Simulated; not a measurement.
**Molecular dynamics, with input and output: CH8FNOSi (part 1 of 4)**

The run: molecular dynamics of CH8FNOSi. Method and program: RKS PBE-D4/6-31G*.

It belongs to a series of runs on one base structure; here: dynamics from the highest image of the converged band. Figures and captions count atoms from 1; the log counts them from 0 in places.

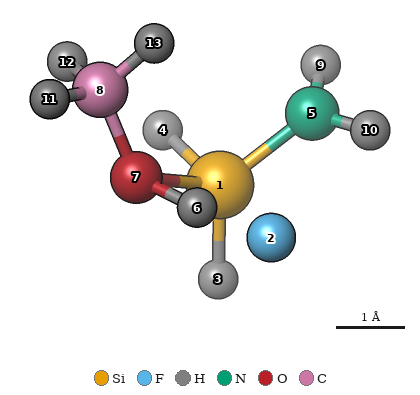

*The input geometry (ball-and-stick view, seen at a tilt; atoms are numbered from 1 in the order of the input).*

## Results in brief

| quantity | value |
| --- | --- |
| outcome | finished |
| mean temperature over the second half | 226 K |
| trajectory | 200 steps, 100 fs |
| ensemble | nve |
| temperature in the input | 100.0 K |
| time step | 0.5 fs |
| potential energy (last step) | −15287.2216 eV |
| mean-field energy (last step) | −15286.9832 eV |
| largest force (length of the vector) (last step) | 1.248 eV/Å |
| hardware | 2 threads of INTEL XEON PLATINUM @ 2.10GHz (Emerald Rapids), 24 GiB of memory available, shared host |
| wall time | 4.1 min (CPU time 7.9 min) |
| peak memory | 0.16 GiB |

## Notes

So short a trajectory is not equilibrated.

## The input
```yaml
crystal:
  periodic: [false, false, false]
  atoms:
    - { symbol: Si, position_ang: [-0.939037, -0.561842, 0.014206] }
    - { symbol: F, position_ang: [0.00385, -1.088252, -1.679001] }
    - { symbol: H, position_ang: [-1.574455, -1.914624, -0.003835] }
    - { symbol: H, position_ang: [-1.224562, -0.021092, 1.406641] }
    - { symbol: "N", position_ang: [-1.449807, 0.822117, -0.878188] }
    - { symbol: H, position_ang: [0.868521, -0.953571, -0.834164] }
    - { symbol: O, position_ang: [0.868152, -0.774784, 0.324097] }
    - { symbol: C, position_ang: [1.60482, 0.33079, 0.881783] }
    - { symbol: H, position_ang: [-2.023702, 1.536406, -0.435018] }
    - { symbol: H, position_ang: [-1.502345, 0.818628, -1.894816] }
    - { symbol: H, position_ang: [2.645318, 0.005352, 1.034094] }
    - { symbol: H, position_ang: [1.149631, 0.591799, 1.849918] }
    - { symbol: H, position_ang: [1.573619, 1.208972, 0.214186] }
basis:
  gaussian: { orbitals: "6-31G*" }
hamiltonian:
  xc: pbe
  dispersion: d4
md:
  timestep: 0.5
  n_steps: 200
  ensemble: nve
  temperature: 100.0
  initial_velocities: maxwell_boltzmann
  seed: 8315
```

Launch command:
```bash
dft run input.yaml --threads 2 --pin off --max-ram 3072MiB --backend cpu --events-out ev --progress --plain --runs-dir out
```

## Output
```
Engine: dft, x86_64-unknown-linux-gnu
Functional definition: PBE
  parameter kappa = 0.804
  parameter beta = 0.06672455060314922
  exchange = pbe_x(kappa = kappa, mu = beta*pi^2/3)
  correlation = pbe_c(beta = beta)
1180 factors; their error is unknown
mean field evaluation 1: about -15275.6980 eV, gradient 7.6e1 eV
mean field evaluation 2: about -15247.8079 eV, gradient 1.3e2 eV
mean field evaluation 4: about -15286.6227 eV, gradient 9.0e0 eV
mean field evaluation 8: about -15286.7723 eV, gradient 2.2e-1 eV
mean field evaluation 16: about -15286.6939 eV, gradient 2.4e-4 eV
mean field -15286.69388926 eV, -561.7756387372 hartree, gradient 1.6e-5 eV, S^2 0.000000; 0 other end points of the search recorded, 0 dependent functions left out
the calculation of the forces begins
reference -15286.69392038 eV, -561.7756398808 hartree; 26, 26 occupied and 69, 69 virtual orbitals, 1180 factors
md step     0: t =     0.00 fs  T =   100.0 K  F+E_penalty+E_count = -15286.93410479 eV  E_kin = 0.142186 eV  conserved = -15286.79191879 eV  (28 SCF iters)
these checks for a lower state are left out or cut short: starts, cluster_reference, orbital_swaps, neighbouring_geometries, increment
1180 factors; their error is unknown
mean field -15286.68913506 eV, -561.7754640235 hartree, gradient 9.5e-6 eV, S^2 0.000000; 0 other end points of the search recorded, 0 dependent functions left out
the calculation of the forces begins
reference -15286.68916617 eV, -561.7754651666 hartree; 26, 26 occupied and 69, 69 virtual orbitals, 1180 factors
md step     1: t =     0.50 fs  T =    96.7 K  F+E_penalty+E_count = -15286.92931834 eV  E_kin = 0.137528 eV  conserved = -15286.79179005 eV  (32 SCF iters)
[... from here on the SCF iterations and repeated set-up lines of each step are left out, up to the last step ...]
md step     2: t =     1.00 fs  T =    88.0 K  F+E_penalty+E_count = -15286.91663884 eV  E_kin = 0.125137 eV  conserved = -15286.79150229 eV  (31 SCF iters)
md step     3: t =     1.50 fs  T =    76.9 K  F+E_penalty+E_count = -15286.90049904 eV  E_kin = 0.109329 eV  conserved = -15286.79116961 eV  (32 SCF iters)
md step     4: t =     2.00 fs  T =    66.9 K  F+E_penalty+E_count = -15286.88607806 eV  E_kin = 0.095168 eV  conserved = -15286.79090964 eV  (31 SCF iters)
md step     5: t =     2.50 fs  T =    60.9 K  F+E_penalty+E_count = -15286.87744497 eV  E_kin = 0.086639 eV  conserved = -15286.79080630 eV  (32 SCF iters)
md step     6: t =     3.00 fs  T =    60.0 K  F+E_penalty+E_count = -15286.87622616 eV  E_kin = 0.085340 eV  conserved = -15286.79088627 eV  (32 SCF iters)
md step     7: t =     3.50 fs  T =    63.3 K  F+E_penalty+E_count = -15286.88117694 eV  E_kin = 0.090063 eV  conserved = -15286.79111376 eV  (32 SCF iters)
md step     8: t =     4.00 fs  T =    68.5 K  F+E_penalty+E_count = -15286.88874336 eV  E_kin = 0.097339 eV  conserved = -15286.79140471 eV  (32 SCF iters)
md step     9: t =     4.50 fs  T =    72.3 K  F+E_penalty+E_count = -15286.89440401 eV  E_kin = 0.102754 eV  conserved = -15286.79165048 eV  (32 SCF iters)
md step    10: t =     5.00 fs  T =    72.2 K  F+E_penalty+E_count = -15286.89438430 eV  E_kin = 0.102632 eV  conserved = -15286.79175229 eV  (32 SCF iters)
md step    11: t =     5.50 fs  T =    67.2 K  F+E_penalty+E_count = -15286.88719610 eV  E_kin = 0.095537 eV  conserved = -15286.79165894 eV  (31 SCF iters)
md step    12: t =     6.00 fs  T =    58.4 K  F+E_penalty+E_count = -15286.87439825 eV  E_kin = 0.082998 eV  conserved = -15286.79140023 eV  (32 SCF iters)
md step    13: t =     6.50 fs  T =    48.5 K  F+E_penalty+E_count = -15286.86008362 eV  E_kin = 0.068994 eV  conserved = -15286.79108985 eV  (32 SCF iters)
md step    14: t =     7.00 fs  T =    40.9 K  F+E_penalty+E_count = -15286.84909405 eV  E_kin = 0.058218 eV  conserved = -15286.79087654 eV  (32 SCF iters)
md step    15: t =     7.50 fs  T =    37.9 K  F+E_penalty+E_count = -15286.84475052 eV  E_kin = 0.053893 eV  conserved = -15286.79085734 eV  (25 SCF iters)
md step    16: t =     8.00 fs  T =    39.6 K  F+E_penalty+E_count = -15286.84737818 eV  E_kin = 0.056358 eV  conserved = -15286.79102054 eV  (33 SCF iters)
md step    17: t =     8.50 fs  T =    44.4 K  F+E_penalty+E_count = -15286.85446542 eV  E_kin = 0.063201 eV  conserved = -15286.79126458 eV  (30 SCF iters)
md step    18: t =     9.00 fs  T =    49.7 K  F+E_penalty+E_count = -15286.86219469 eV  E_kin = 0.070725 eV  conserved = -15286.79146930 eV  (32 SCF iters)
md step    19: t =     9.50 fs  T =    53.3 K  F+E_penalty+E_count = -15286.86729856 eV  E_kin = 0.075740 eV  conserved = -15286.79155822 eV  (32 SCF iters)
md step    20: t =    10.00 fs  T =    54.0 K  F+E_penalty+E_count = -15286.86828296 eV  E_kin = 0.076764 eV  conserved = -15286.79151902 eV  (32 SCF iters)
md step    21: t =    10.50 fs  T =    52.2 K  F+E_penalty+E_count = -15286.86566426 eV  E_kin = 0.074274 eV  conserved = -15286.79139013 eV  (32 SCF iters)
md step    22: t =    11.00 fs  T =    49.3 K  F+E_penalty+E_count = -15286.86139516 eV  E_kin = 0.070161 eV  conserved = -15286.79123417 eV  (32 SCF iters)
md step    23: t =    11.50 fs  T =    47.0 K  F+E_penalty+E_count = -15286.85788568 eV  E_kin = 0.066774 eV  conserved = -15286.79111194 eV  (32 SCF iters)
md step    24: t =    12.00 fs  T =    46.4 K  F+E_penalty+E_count = -15286.85703635 eV  E_kin = 0.065972 eV  conserved = -15286.79106463 eV  (32 SCF iters)
md step    25: t =    12.50 fs  T =    48.2 K  F+E_penalty+E_count = -15286.85958521 eV  E_kin = 0.068482 eV  conserved = -15286.79110351 eV  (31 SCF iters)
md step    26: t =    13.00 fs  T =    51.8 K  F+E_penalty+E_count = -15286.86491908 eV  E_kin = 0.073707 eV  conserved = -15286.79121197 eV  (32 SCF iters)
md step    27: t =    13.50 fs  T =    56.3 K  F+E_penalty+E_count = -15286.87134893 eV  E_kin = 0.080000 eV  conserved = -15286.79134867 eV  (32 SCF iters)
md step    28: t =    14.00 fs  T =    60.0 K  F+E_penalty+E_count = -15286.87677779 eV  E_kin = 0.085321 eV  conserved = -15286.79145663 eV  (32 SCF iters)
md step    29: t =    14.50 fs  T =    62.0 K  F+E_penalty+E_count = -15286.87959371 eV  E_kin = 0.088110 eV  conserved = -15286.79148391 eV  (32 SCF iters)
md step    30: t =    15.00 fs  T =    61.9 K  F+E_penalty+E_count = -15286.87945570 eV  E_kin = 0.088042 eV  conserved = -15286.79141322 eV  (32 SCF iters)
md step    31: t =    15.50 fs  T =    60.6 K  F+E_penalty+E_count = -15286.87750949 eV  E_kin = 0.086223 eV  conserved = -15286.79128699 eV  (32 SCF iters)
md step    32: t =    16.00 fs  T =    59.4 K  F+E_penalty+E_count = -15286.87570666 eV  E_kin = 0.084513 eV  conserved = -15286.79119317 eV  (32 SCF iters)
md step    33: t =    16.50 fs  T =    59.3 K  F+E_penalty+E_count = -15286.87547323 eV  E_kin = 0.084267 eV  conserved = -15286.79120603 eV  (32 SCF iters)
md step    34: t =    17.00 fs  T =    60.0 K  F+E_penalty+E_count = -15286.87661122 eV  E_kin = 0.085287 eV  conserved = -15286.79132432 eV  (32 SCF iters)
md step    35: t =    17.50 fs  T =    60.4 K  F+E_penalty+E_count = -15286.87732845 eV  E_kin = 0.085862 eV  conserved = -15286.79146626 eV  (32 SCF iters)
md step    36: t =    18.00 fs  T =    59.0 K  F+E_penalty+E_count = -15286.87546050 eV  E_kin = 0.083930 eV  conserved = -15286.79153037 eV  (29 SCF iters)
md step    37: t =    18.50 fs  T =    55.2 K  F+E_penalty+E_count = -15286.86999616 eV  E_kin = 0.078529 eV  conserved = -15286.79146703 eV  (32 SCF iters)
md step    38: t =    19.00 fs  T =    49.6 K  F+E_penalty+E_count = -15286.86184478 eV  E_kin = 0.070538 eV  conserved = -15286.79130629 eV  (31 SCF iters)
md step    39: t =    19.50 fs  T =    43.8 K  F+E_penalty+E_count = -15286.85342091 eV  E_kin = 0.062292 eV  conserved = -15286.79112914 eV  (32 SCF iters)
md step    40: t =    20.00 fs  T =    39.7 K  F+E_penalty+E_count = -15286.84742257 eV  E_kin = 0.056403 eV  conserved = -15286.79101944 eV  (33 SCF iters)
md step    41: t =    20.50 fs  T =    38.3 K  F+E_penalty+E_count = -15286.84553940 eV  E_kin = 0.054517 eV  conserved = -15286.79102264 eV  (33 SCF iters)
md step    42: t =    21.00 fs  T =    39.8 K  F+E_penalty+E_count = -15286.84772658 eV  E_kin = 0.056595 eV  conserved = -15286.79113202 eV  (33 SCF iters)
md step    43: t =    21.50 fs  T =    42.9 K  F+E_penalty+E_count = -15286.85228819 eV  E_kin = 0.060990 eV  conserved = -15286.79129856 eV  (32 SCF iters)
md step    44: t =    22.00 fs  T =    45.8 K  F+E_penalty+E_count = -15286.85661896 eV  E_kin = 0.065161 eV  conserved = -15286.79145810 eV  (32 SCF iters)
md step    45: t =    22.50 fs  T =    46.9 K  F+E_penalty+E_count = -15286.85821234 eV  E_kin = 0.066658 eV  conserved = -15286.79155449 eV  (31 SCF iters)
md step    46: t =    23.00 fs  T =    45.0 K  F+E_penalty+E_count = -15286.85556354 eV  E_kin = 0.064011 eV  conserved = -15286.79155273 eV  (32 SCF iters)
md step    47: t =    23.50 fs  T =    40.3 K  F+E_penalty+E_count = -15286.84874772 eV  E_kin = 0.057305 eV  conserved = -15286.79144230 eV  (32 SCF iters)
md step    48: t =    24.00 fs  T =    34.0 K  F+E_penalty+E_count = -15286.83957845 eV  E_kin = 0.048334 eV  conserved = -15286.79124424 eV  (32 SCF iters)
md step    49: t =    24.50 fs  T =    28.3 K  F+E_penalty+E_count = -15286.83123526 eV  E_kin = 0.040215 eV  conserved = -15286.79102043 eV  (32 SCF iters)
md step    50: t =    25.00 fs  T =    25.6 K  F+E_penalty+E_count = -15286.82724782 eV  E_kin = 0.036380 eV  conserved = -15286.79086779 eV  (32 SCF iters)
md step    51: t =    25.50 fs  T =    27.5 K  F+E_penalty+E_count = -15286.82997565 eV  E_kin = 0.039098 eV  conserved = -15286.79087776 eV  (25 SCF iters)
md step    52: t =    26.00 fs  T =    33.9 K  F+E_penalty+E_count = -15286.83922730 eV  E_kin = 0.048154 eV  conserved = -15286.79107334 eV  (33 SCF iters)
md step    53: t =    26.50 fs  T =    42.6 K  F+E_penalty+E_count = -15286.85194522 eV  E_kin = 0.060568 eV  conserved = -15286.79137737 eV  (32 SCF iters)
md step    54: t =    27.00 fs  T =    50.5 K  F+E_penalty+E_count = -15286.86340795 eV  E_kin = 0.071760 eV  conserved = -15286.79164747 eV  (32 SCF iters)
md step    55: t =    27.50 fs  T =    54.6 K  F+E_penalty+E_count = -15286.86940600 eV  E_kin = 0.077648 eV  conserved = -15286.79175778 eV  (30 SCF iters)
md step    56: t =    28.00 fs  T =    53.8 K  F+E_penalty+E_count = -15286.86818055 eV  E_kin = 0.076517 eV  conserved = -15286.79166400 eV  (31 SCF iters)
md step    57: t =    28.50 fs  T =    49.0 K  F+E_penalty+E_count = -15286.86112948 eV  E_kin = 0.069713 eV  conserved = -15286.79141642 eV  (32 SCF iters)
md step    58: t =    29.00 fs  T =    42.9 K  F+E_penalty+E_count = -15286.85205398 eV  E_kin = 0.060927 eV  conserved = -15286.79112718 eV  (32 SCF iters)
md step    59: t =    29.50 fs  T =    38.3 K  F+E_penalty+E_count = -15286.84543241 eV  E_kin = 0.054516 eV  conserved = -15286.79091663 eV  (33 SCF iters)
md step    60: t =    30.00 fs  T =    37.8 K  F+E_penalty+E_count = -15286.84454418 eV  E_kin = 0.053680 eV  conserved = -15286.79086463 eV  (33 SCF iters)
md step    61: t =    30.50 fs  T =    41.6 K  F+E_penalty+E_count = -15286.85020562 eV  E_kin = 0.059220 eV  conserved = -15286.79098548 eV  (31 SCF iters)
md step    62: t =    31.00 fs  T =    48.7 K  F+E_penalty+E_count = -15286.86053091 eV  E_kin = 0.069301 eV  conserved = -15286.79122994 eV  (32 SCF iters)
md step    63: t =    31.50 fs  T =    56.4 K  F+E_penalty+E_count = -15286.87169574 eV  E_kin = 0.080187 eV  conserved = -15286.79150833 eV  (32 SCF iters)
md step    64: t =    32.00 fs  T =    61.6 K  F+E_penalty+E_count = -15286.87935053 eV  E_kin = 0.087630 eV  conserved = -15286.79172084 eV  (32 SCF iters)
md step    65: t =    32.50 fs  T =    62.2 K  F+E_penalty+E_count = -15286.88020286 eV  E_kin = 0.088417 eV  conserved = -15286.79178596 eV  (32 SCF iters)
md step    66: t =    33.00 fs  T =    57.4 K  F+E_penalty+E_count = -15286.87329702 eV  E_kin = 0.081629 eV  conserved = -15286.79166762 eV  (32 SCF iters)
md step    67: t =    33.50 fs  T =    48.6 K  F+E_penalty+E_count = -15286.86055273 eV  E_kin = 0.069155 eV  conserved = -15286.79139767 eV  (32 SCF iters)
md step    68: t =    34.00 fs  T =    38.8 K  F+E_penalty+E_count = -15286.84622279 eV  E_kin = 0.055143 eV  conserved = -15286.79108024 eV  (33 SCF iters)
md step    69: t =    34.50 fs  T =    31.2 K  F+E_penalty+E_count = -15286.83524785 eV  E_kin = 0.044391 eV  conserved = -15286.79085704 eV  (33 SCF iters)
md step    70: t =    35.00 fs  T =    28.3 K  F+E_penalty+E_count = -15286.83108234 eV  E_kin = 0.040249 eV  conserved = -15286.79083350 eV  (24 SCF iters)
md step    71: t =    35.50 fs  T =    30.3 K  F+E_penalty+E_count = -15286.83409729 eV  E_kin = 0.043084 eV  conserved = -15286.79101314 eV  (33 SCF iters)
md step    72: t =    36.00 fs  T =    35.3 K  F+E_penalty+E_count = -15286.84153023 eV  E_kin = 0.050236 eV  conserved = -15286.79129382 eV  (32 SCF iters)
md step    73: t =    36.50 fs  T =    40.4 K  F+E_penalty+E_count = -15286.84903537 eV  E_kin = 0.057504 eV  conserved = -15286.79153148 eV  (31 SCF iters)
md step    74: t =    37.00 fs  T =    43.1 K  F+E_penalty+E_count = -15286.85288131 eV  E_kin = 0.061258 eV  conserved = -15286.79162319 eV  (30 SCF iters)
md step    75: t =    37.50 fs  T =    42.2 K  F+E_penalty+E_count = -15286.85155618 eV  E_kin = 0.060005 eV  conserved = -15286.79155108 eV  (32 SCF iters)
md step    76: t =    38.00 fs  T =    38.5 K  F+E_penalty+E_count = -15286.84608683 eV  E_kin = 0.054714 eV  conserved = -15286.79137302 eV  (32 SCF iters)
md step    77: t =    38.50 fs  T =    33.8 K  F+E_penalty+E_count = -15286.83918562 eV  E_kin = 0.048007 eV  conserved = -15286.79117883 eV  (32 SCF iters)
md step    78: t =    39.00 fs  T =    30.1 K  F+E_penalty+E_count = -15286.83387561 eV  E_kin = 0.042833 eV  conserved = -15286.79104259 eV  (33 SCF iters)
md step    79: t =    39.50 fs  T =    29.1 K  F+E_penalty+E_count = -15286.83231619 eV  E_kin = 0.041318 eV  conserved = -15286.79099820 eV  (33 SCF iters)
md step    80: t =    40.00 fs  T =    31.1 K  F+E_penalty+E_count = -15286.83523661 eV  E_kin = 0.044195 eV  conserved = -15286.79104122 eV  (33 SCF iters)
md step    81: t =    40.50 fs  T =    35.7 K  F+E_penalty+E_count = -15286.84197364 eV  E_kin = 0.050828 eV  conserved = -15286.79114589 eV  (33 SCF iters)
md step    82: t =    41.00 fs  T =    41.9 K  F+E_penalty+E_count = -15286.85087312 eV  E_kin = 0.059594 eV  conserved = -15286.79127873 eV  (32 SCF iters)
md step    83: t =    41.50 fs  T =    48.1 K  F+E_penalty+E_count = -15286.85985089 eV  E_kin = 0.068451 eV  conserved = -15286.79139973 eV  (32 SCF iters)
md step    84: t =    42.00 fs  T =    53.2 K  F+E_penalty+E_count = -15286.86705111 eV  E_kin = 0.075586 eV  conserved = -15286.79146515 eV  (32 SCF iters)
md step    85: t =    42.50 fs  T =    56.3 K  F+E_penalty+E_count = -15286.87152980 eV  E_kin = 0.080087 eV  conserved = -15286.79144303 eV  (32 SCF iters)
md step    86: t =    43.00 fs  T =    57.9 K  F+E_penalty+E_count = -15286.87371226 eV  E_kin = 0.082373 eV  conserved = -15286.79133930 eV  (32 SCF iters)
md step    87: t =    43.50 fs  T =    59.1 K  F+E_penalty+E_count = -15286.87525053 eV  E_kin = 0.084040 eV  conserved = -15286.79121061 eV  (32 SCF iters)
md step    88: t =    44.00 fs  T =    61.2 K  F+E_penalty+E_count = -15286.87813283 eV  E_kin = 0.086994 eV  conserved = -15286.79113836 eV  (32 SCF iters)
md step    89: t =    44.50 fs  T =    64.9 K  F+E_penalty+E_count = -15286.88345486 eV  E_kin = 0.092281 eV  conserved = -15286.79117356 eV  (32 SCF iters)
md step    90: t =    45.00 fs  T =    69.9 K  F+E_penalty+E_count = -15286.89067057 eV  E_kin = 0.099374 eV  conserved = -15286.79129624 eV  (32 SCF iters)
md step    91: t =    45.50 fs  T =    74.9 K  F+E_penalty+E_count = -15286.89790462 eV  E_kin = 0.106477 eV  conserved = -15286.79142812 eV  (32 SCF iters)
md step    92: t =    46.00 fs  T =    78.5 K  F+E_penalty+E_count = -15286.90313592 eV  E_kin = 0.111649 eV  conserved = -15286.79148661 eV  (32 SCF iters)
md step    93: t =    46.50 fs  T =    80.2 K  F+E_penalty+E_count = -15286.90544035 eV  E_kin = 0.114000 eV  conserved = -15286.79143987 eV  (30 SCF iters)
md step    94: t =    47.00 fs  T =    80.3 K  F+E_penalty+E_count = -15286.90548942 eV  E_kin = 0.114169 eV  conserved = -15286.79132047 eV  (32 SCF iters)
md step    95: t =    47.50 fs  T =    80.1 K  F+E_penalty+E_count = -15286.90506432 eV  E_kin = 0.113863 eV  conserved = -15286.79120155 eV  (32 SCF iters)
md step    96: t =    48.00 fs  T =    80.7 K  F+E_penalty+E_count = -15286.90595517 eV  E_kin = 0.114806 eV  conserved = -15286.79114914 eV  (32 SCF iters)
md step    97: t =    48.50 fs  T =    82.8 K  F+E_penalty+E_count = -15286.90894958 eV  E_kin = 0.117764 eV  conserved = -15286.79118573 eV  (32 SCF iters)
md step    98: t =    49.00 fs  T =    85.9 K  F+E_penalty+E_count = -15286.91347340 eV  E_kin = 0.122189 eV  conserved = -15286.79128475 eV  (32 SCF iters)
md step    99: t =    49.50 fs  T =    89.0 K  F+E_penalty+E_count = -15286.91798535 eV  E_kin = 0.126593 eV  conserved = -15286.79139237 eV  (32 SCF iters)
md step   100: t =    50.00 fs  T =    91.0 K  F+E_penalty+E_count = -15286.92079845 eV  E_kin = 0.129340 eV  conserved = -15286.79145882 eV  (32 SCF iters)
md step   101: t =    50.50 fs  T =    91.0 K  F+E_penalty+E_count = -15286.92087069 eV  E_kin = 0.129416 eV  conserved = -15286.79145470 eV  (32 SCF iters)
md step   102: t =    51.00 fs  T =    89.3 K  F+E_penalty+E_count = -15286.91828426 eV  E_kin = 0.126909 eV  conserved = -15286.79137509 eV  (32 SCF iters)
md step   103: t =    51.50 fs  T =    86.6 K  F+E_penalty+E_count = -15286.91433048 eV  E_kin = 0.123092 eV  conserved = -15286.79123855 eV  (32 SCF iters)
```
